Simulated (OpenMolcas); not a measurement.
**B2H4F− (SMILES B[BH2-]F): MP2/6-311+G(d,p) (electric field 0.005 a.u., field axis z)**

What is the energy change on altering one bond length of B2H4F− at MP2/6-311+G** (electric field 0.005 a.u., field axis z)? 

The calculation is run with OpenMolcas 26.06.

6 further runs of the same task are left out: 1 that didn't finish, 5 set aside as unsound or not needed.

**1. Starting point**

The species is B2H4F− (7 atoms), meant as a singlet with charge -1. SMILES: `B[BH2-]F`. The coordinates come from a GFN2-xTB relaxation.

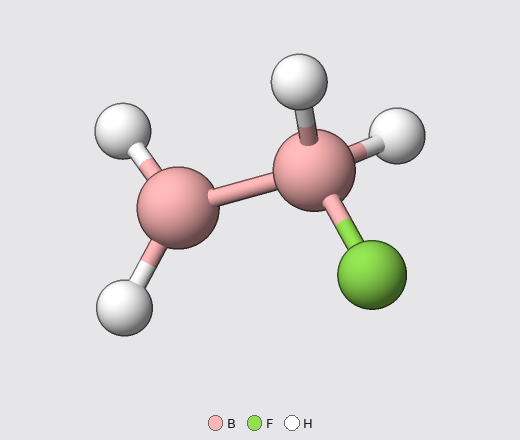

The structure, seen from a chosen angle (boron pink, fluorine green, hydrogen white).

**2. A single-point energy at MP2/6-311+G(d,p) (electric field 0.005 a.u., field axis z)**

Input file job.input:

```
&GATEWAY
 BasLib
 $CurrDir
 Coord
 7
 angstrom
 B       -0.557490      -0.547080      -0.606600
 B        0.368860       0.392230       0.434760
 F        1.833710       0.217080       0.299000
 H       -1.752900      -0.488230      -0.588920
 H       -0.165490      -1.324120      -1.424330
 H        0.111990       0.150390       1.619360
 H        0.161310       1.599740       0.266740
 Basis
 6-311pGss
 Group
 NoSym

&SEWARD

&FFPT
 Dipole
 Z -0.005

&SCF
 Charge
 -1
 PrOrbitals
 1

&MBPT2
 Frozen
 3
```

The basis set 6-311+G** is read from a file made from the Basis Set Exchange's data (not shown).

Command:

```
$ export MOLCAS_MEM=1860
$ pymolcas job.input > job.log
```

The log of the run:

```text
--- Start Module: gateway ---
[...]
--- Stop Module: gateway /rc=_RC_ALL_IS_WELL_ ---
[...]
      Basis functions           90
[...]
--- Start Module: scf ---
[...]
       Convergence after  13 Iterations
[...]
::    Total SCF energy                               -151.1790217075
[...]
      Total spin, S                                     0.0000000000
[...]
      Total electronic charge=   24.000000
      Total            charge=   -1.000000
[...]
      Dipole Moment (debye):
      Origin of the operator (angstrom)=    0.6904    0.0523    0.0813
                   X=  3.7253E-01               Y= -8.8758E-01               Z= -5.1293E-01           Total=  1.0907E+00
      Center of Charge (angstrom)
[...]
--- Stop Module: scf /rc=_RC_ALL_IS_WELL_ ---
[...]
--- Start Module: mbpt2 ---
[...]
WARNING!
Default frozen orbitals as non valence orbitals is overwritten by user input.
Default values:   3
[...]
       Reference weight ( Cref**2 )         =        0.88958
::    Total MBPT2 energy                             -151.6000394219
[...]
      Total MBPT2 calculations                           0.23      0.26
--- Stop Module: mbpt2 /rc=_RC_ALL_IS_WELL_ ---
[...]
```

It took 5.7 s on 1 thread of Arm Neoverse V2, shared host; peak memory 0.49 GiB.

**3. The distorted shape**

Input file job.inp:

```
* B2FH4 MP2
>>> EXPORT MOLCAS_PRINT=2

&GATEWAY
 BasLib
 $CurrDir
 Coord
 7
 angstrom
 B       -0.923706      -0.503292      -0.572660
 B        0.002644       0.436018       0.468700
 F        1.833710       0.217080       0.299000
 H       -2.119116      -0.444442      -0.554980
 H       -0.531706      -1.280332      -1.390390
 H       -0.254226       0.194178       1.653300
 H       -0.204906       1.643528       0.300680
 Basis
 6-311pGss
 Group
 NoSym

&SEWARD

&FFPT
 Dipole
 Z -0.005

&SCF
 Charge
 -1
 PrOrbitals
 1

&MBPT2
 Frozen
 3
```

The basis set 6-311+G** is read from a file made from the Basis Set Exchange's data (not shown).

Command:

```
$ export MOLCAS_MEM=1860
$ pymolcas job.inp > job.log
```

The log of the run:

```text
--- Start Module: gateway ---
[...]
--- Stop Module: gateway /rc=_RC_ALL_IS_WELL_ ---
[...]
      Basis functions           90
[...]
--- Start Module: scf ---
[...]
       Convergence after  13 Iterations
[...]
::    Total SCF energy                               -151.1537588949
[...]
      Total spin, S                                     0.0000000000
[...]
      Total electronic charge=   24.000000
      Total            charge=   -1.000000
[...]
      Dipole Moment (debye):
      Origin of the operator (angstrom)=    0.4787    0.0776    0.1009
                   X= -1.6143E+00               Y= -7.3945E-01               Z= -4.5052E-01           Total=  1.8318E+00
      Center of Charge (angstrom)
[...]
--- Stop Module: scf /rc=_RC_ALL_IS_WELL_ ---
[...]
--- Start Module: mbpt2 ---
[...]
WARNING!
Default frozen orbitals as non valence orbitals is overwritten by user input.
Default values:   3
[...]
       Reference weight ( Cref**2 )         =        0.88597
::    Total MBPT2 energy                             -151.5762677002
[...]
      Total MBPT2 calculations                           0.22      0.25
--- Stop Module: mbpt2 /rc=_RC_ALL_IS_WELL_ ---
[...]
```

It took 6 s on 1 thread of Arm Neoverse V2, shared host; peak memory 0.49 GiB.

**4. Outcome**

Level: MP2/6-311+G** (electric field 0.005 a.u., field axis z), 3 core orbitals frozen.

| quantity | value |
| --- | --- |
| first shape: total energy | -151.60004 Eh |
| first shape: HOMO–LUMO gap (to an unbound level, set by the basis) | 8.96 eV |
| first shape: correlation energy (3 core orbitals frozen) | -421.0 mEh |
| distorted shape: total energy | -151.57627 Eh |
| distorted shape: HOMO–LUMO gap (to an unbound level, set by the basis) | 9.77 eV |
| distorted shape: correlation energy (3 core orbitals frozen) | -422.5 mEh |
| energy change with the B2–F3 bond stretched from 1.482 to 1.852 Å | 0.647 eV |

What this shows: With the B2–F3 bond stretched from 1.482 to 1.852 Å the energy rises by 0.65 eV (14.9 kcal/mol). The first shape isn't relaxed at this level, so the change isn't measured from a minimum.
